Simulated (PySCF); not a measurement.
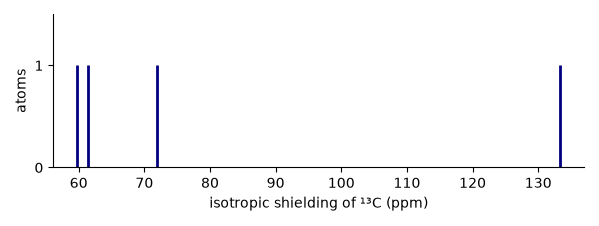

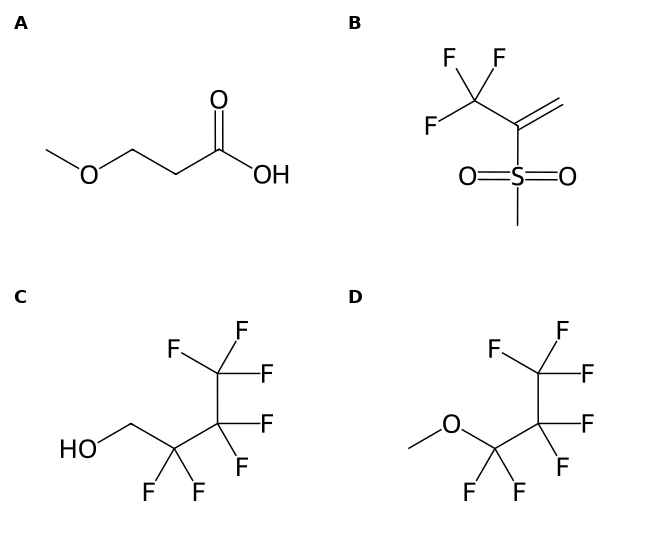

The sticks are computed shieldings of one of the molecules, for one fixed geometry (GFN2-xTB) with near-equal lines merged to their mean. Low shielding means a high chemical shift. Method: GIAO PBE0/pcSseg-1 NMR shielding, non-relativistic, gas phase (PySCF 2.14.0).

> Match the spectrum to a structure.

D, `COC(F)(F)C(F)(F)C(F)(F)F`. Its 4 C atoms give lines at 59.8, 61.4, 71.9, 133.3 ppm.

Cost: 4 timed runs behind this (PBE0/pcSseg-1 NMR shielding; inputs of 15 atoms) needed 16 to 49 s of wall time each, on one thread (processor not recorded).
